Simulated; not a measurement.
# Calculations on CH₉AsSi₂

### Relaxation

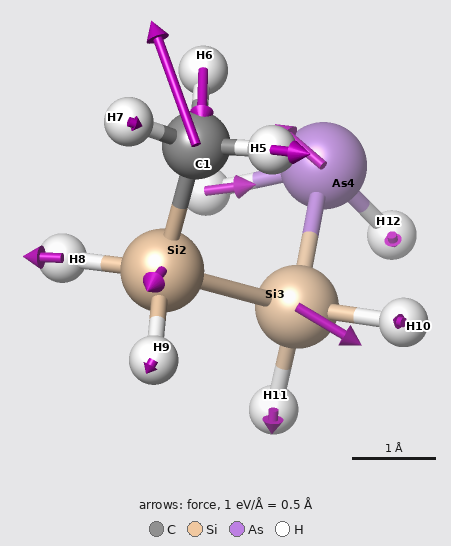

Starting geometry of CH$_{9}$AsSi$_{2}$ with the computed forces as purple arrows. The picture is a ball-and-stick view, seen from a free direction.

The run was meant to prepare an end point of a later path (inversion) calculation, from a guessed geometry; whether the relaxed structure still is that end point isn't judged here.

The calculation used RKS B3LYP-D4/def2-SVP.

Input file:
```yaml
crystal:
  periodic: [false, false, false]
  atoms:
    - { symbol: C, position_ang: [-1.3809, 0.4131, 1.4661] }
    - { symbol: Si, position_ang: [-0.6993, -0.9681, 0.4953] }
    - { symbol: Si, position_ang: [1.2368, -0.3392, -0.3719] }
    - { symbol: As, position_ang: [1.0237, 1.5058, -1.7432] }
    - { symbol: H, position_ang: [-0.7378, 0.7387, 2.2565] }
    - { symbol: H, position_ang: [-1.5782, 1.3384, 0.7739] }
    - { symbol: H, position_ang: [-2.3789, 0.1531, 1.8858] }
    - { symbol: H, position_ang: [-1.5665, -1.3227, -0.6032] }
    - { symbol: H, position_ang: [-0.4952, -2.0963, 1.4354] }
    - { symbol: H, position_ang: [2.1882, 0.0214, 0.7571] }
    - { symbol: H, position_ang: [1.8294, -1.4489, -1.1168] }
    - { symbol: H, position_ang: [2.3784, 1.3252, -2.3756] }
    - { symbol: H, position_ang: [0.2008, 0.6448, -2.8444] }
basis:
  gaussian: { orbitals: def2-SVP }
hamiltonian:
  xc: b3lyp
  dispersion: d4
relax:
  f_tol: 0.015
  max_steps: 40
```

Launched with:
```bash
dft run input.yaml --threads 2 --pin off --max-ram 3072MiB --backend cpu --events-out ev --progress --plain --runs-dir out
```

Is this structure relaxed? If not, where do the atoms go?

Answer. It isn't relaxed: the largest force vector, on C1, is 3.34 eV/Å. The final displacements follow the starting forces only in part (cosine between the two patterns 0.48). The energy falls by 0.468 eV in 5 geometry steps. The largest force component goes from 2.2 to 0.0057 eV/Å. The atom that moves furthest after the best rigid fit is H11 (0.16 Å). Largest moves by element: H 0.16 Å, Si 0.13 Å, C 0.10 Å, As 0.05 Å. Some distances before and after: Si2–Si3 2.213 → 2.351 Å, As4–H13 1.622 → 1.531 Å, Si3–As4 2.309 → 2.400 Å, C1–Si2 1.821 → 1.892 Å. Bond angles that change, for instance: Si2–Si3–As4 112.3° → 107.6°, H8–Si2–H9 112.2° → 107.7°, H12–As4–H13 96.2° → 92.3°.

### Relaxation

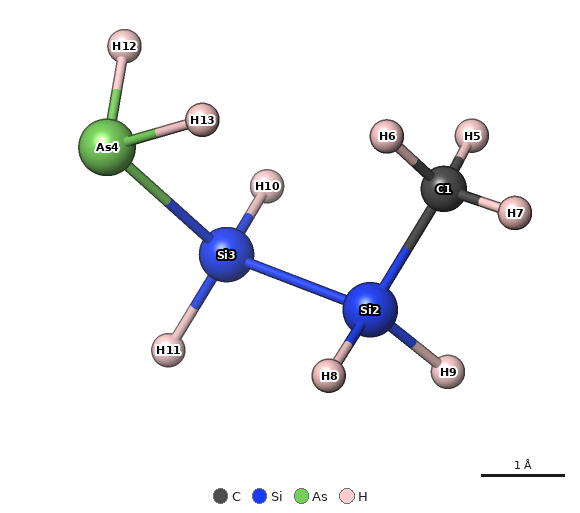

This is the input geometry for a relaxation of CH9AsSi2. Style: ball-and-stick. Shown at a tilt.

The run was meant to prepare an end point of a later path (inversion) calculation, from a guessed geometry; whether the relaxed structure still is that end point isn't judged here.

The calculation used RKS B3LYP-D4/def2-SVP.

The input:
```yaml
crystal:
  periodic: [false, false, false]
  atoms:
    - { symbol: C, position_ang: [-1.3809, 0.4131, 1.4661] }
    - { symbol: Si, position_ang: [-0.6993, -0.9681, 0.4953] }
    - { symbol: Si, position_ang: [1.2368, -0.3392, -0.3719] }
    - { symbol: As, position_ang: [1.0237, 1.5058, -1.7432] }
    - { symbol: H, position_ang: [-0.7378, 0.7387, 2.2565] }
    - { symbol: H, position_ang: [-1.5782, 1.3384, 0.7739] }
    - { symbol: H, position_ang: [-2.3789, 0.1531, 1.8858] }
    - { symbol: H, position_ang: [-1.5665, -1.3227, -0.6032] }
    - { symbol: H, position_ang: [-0.4952, -2.0963, 1.4354] }
    - { symbol: H, position_ang: [2.1882, 0.0214, 0.7571] }
    - { symbol: H, position_ang: [1.8294, -1.4489, -1.1168] }
    - { symbol: H, position_ang: [1.87967, 2.38584, -0.87107] }
    - { symbol: H, position_ang: [-0.39143, 1.90428, -1.05782] }
basis:
  gaussian: { orbitals: def2-SVP }
hamiltonian:
  xc: b3lyp
  dispersion: d4
relax:
  f_tol: 0.015
  max_steps: 40
output:
  orbitals: {}
```

Command:
```bash
dft run input.yaml --threads 2 --pin off --max-ram 3072MiB --backend cpu --events-out ev --progress --plain --runs-dir out
```

### Where does the relaxation end?

After 22 accepted moves (24 points after the start) the energy has fallen by 0.516 eV. The largest force component goes from 2.2 to 0.013 eV/Å. The line search rejected the trial steps at points 10, 21 of the run, counted from 0. The forces were under the threshold at step 4 (counted from 0), but the run went on from there. The largest move after the best rigid fit is that of H13, 1.13 Å. By element the largest moves are H 1.13 Å, As 0.28 Å, C 0.27 Å, Si 0.12 Å. Among the contacts that change: Si2–Si3 2.213 → 2.352 Å, Si3–As4 2.309 → 2.401 Å, As4–H13 1.622 → 1.532 Å, C1–Si2 1.821 → 1.893 Å. Among the angles between lasting bonds that change: Si2–Si3–As4 112.3° → 107.7°, H8–Si2–H9 112.2° → 107.9°, H12–As4–H13 96.2° → 92.1°. Among other motions, groups turn about Si3–As4 by about 45°. Cost: 82 s on 2 threads of Arm Neoverse V2 (shared host), peak memory 0.34 GiB.

Step by step:

```csv
step,"E − E(0), eV","largest force component, eV/Å",note
0,0.0000,2.1892,
1,-0.4343,0.9766,
2,-0.4779,0.1749,
3,-0.4862,0.0770,
4,-0.4879,0.0101,
5,-0.4893,0.0883,
6,-0.4902,0.0978,
7,-0.4916,0.1461,
8,-0.4940,0.1766,
9,-0.4948,0.2484,
10,-0.4884,0.5304,rejected
11,-0.5027,0.0868,
12,-0.5068,0.0236,
13,-0.5089,0.1530,
14,-0.5098,0.1513,
15,-0.5127,0.0216,
16,-0.5136,0.0345,
17,-0.5138,0.1190,
18,-0.5145,0.0428,
19,-0.5152,0.0085,
20,-0.5157,0.0227,
21,-0.5153,0.0974,rejected
22,-0.5161,0.0157,
23,-0.5162,0.0190,
24,-0.5163,0.0127,
```

The structure at the end:

```xyz
13

C    -1.6369    0.3506    1.5003
Si   -0.7441   -1.0414    0.5784
Si    1.2797   -0.2540   -0.3260
As    0.7681    1.6129   -1.7472
H    -1.0174    0.7353    2.3263
H    -1.8631    1.1894    0.8225
H    -2.5873   -0.0106    1.9245
H    -1.5972   -1.5455   -0.5421
H    -0.4760   -2.1867    1.5029
H     2.2380    0.1220    0.7593
H     1.9305   -1.2948   -1.1798
H     2.2159    2.1077   -1.7647
H     0.4193    2.5006   -0.5482
```

After the run, drawn alike:

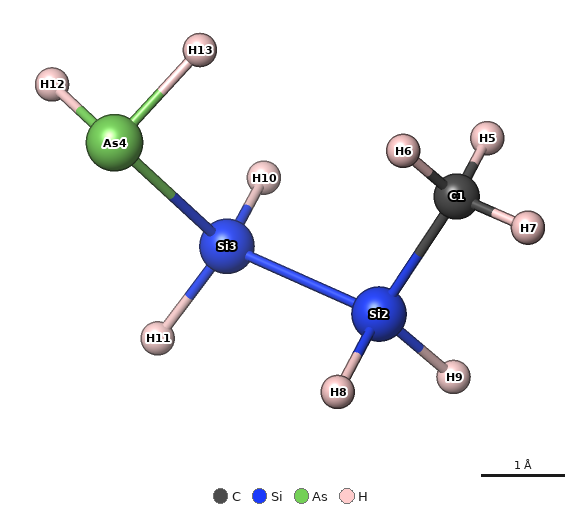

### Path

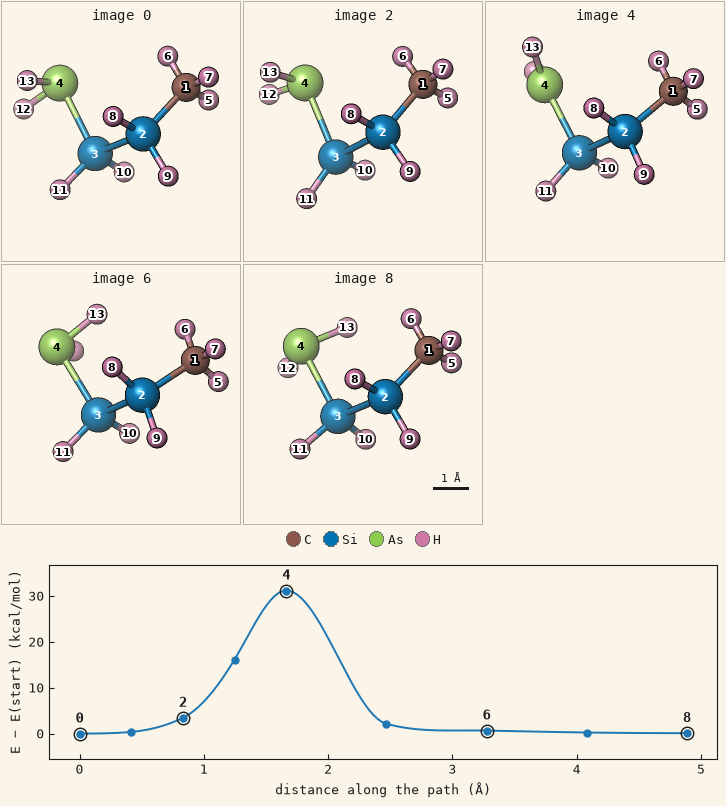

NEB run on CH$_{9}$AsSi$_{2}$. Images are numbered from 0 (start) to 8 (end). A ball-and-stick model, seen from a free direction.

Method: RKS B3LYP-D4/def2-SVP. Settings: 7 movable images; climbing image; force threshold 0.03 eV/Å; iteration limit 48; starting path by image-dependent pair potential.

What happens along the path, and what is the barrier?

Answer. The motion is an umbrella inversion at As4. No bond forms or breaks between the ends. Bond angles that change up to the highest image, for instance: Si3–As4–H12 93.4° → 125.8°, Si3–As4–H13 92.2° → 122.5°. The barrier is about 31.2 kcal/mol in both directions, with image 4 at the top; the ends have nearly the same energy. The band converged in 25 iterations, with a climbing image at the top. At the top, the vibrational analysis gives one imaginary mode (761i cm⁻¹), as a transition state must have.

The run took 9 min on 2 threads of Arm Neoverse V2, with other jobs on the host, peak memory 0.36 GiB.
